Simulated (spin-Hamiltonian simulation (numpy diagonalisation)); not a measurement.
# Angular dependence of the EPR lines of a nitrogen-centred radical

Each point is a computed resonance of a nitrogen-centred radical at 94 GHz for one direction of the field in the zy plane; larger points absorb more strongly. Spin S = 1/2; g = 2.0081, 2.0043 and 2.0022 along x, y and z; A(¹⁴N) = 2.54, 8.21 and 104 MHz along x, y and z.

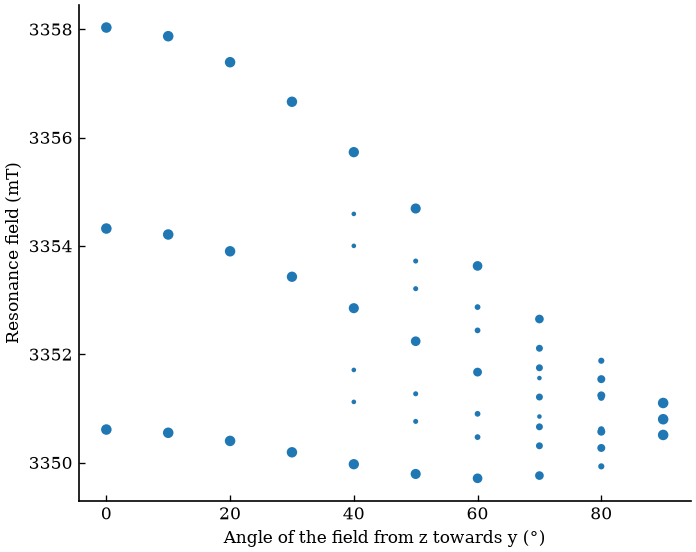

The ¹⁴N nucleus, with spin 1, splits the resonance into three; weaker points in between are transitions in which the nuclear spin turns as well. With the field along z the lines run from 3350.6 to 3358.0 mT, so |A| = g μ_B ΔB/h = 104 MHz for a mean step of 3.71 mT. With the field along y the lines run from 3350.5 to 3351.1 mT, so |A| = g μ_B ΔB/h = 8.28 MHz for a mean step of 0.29 mT.
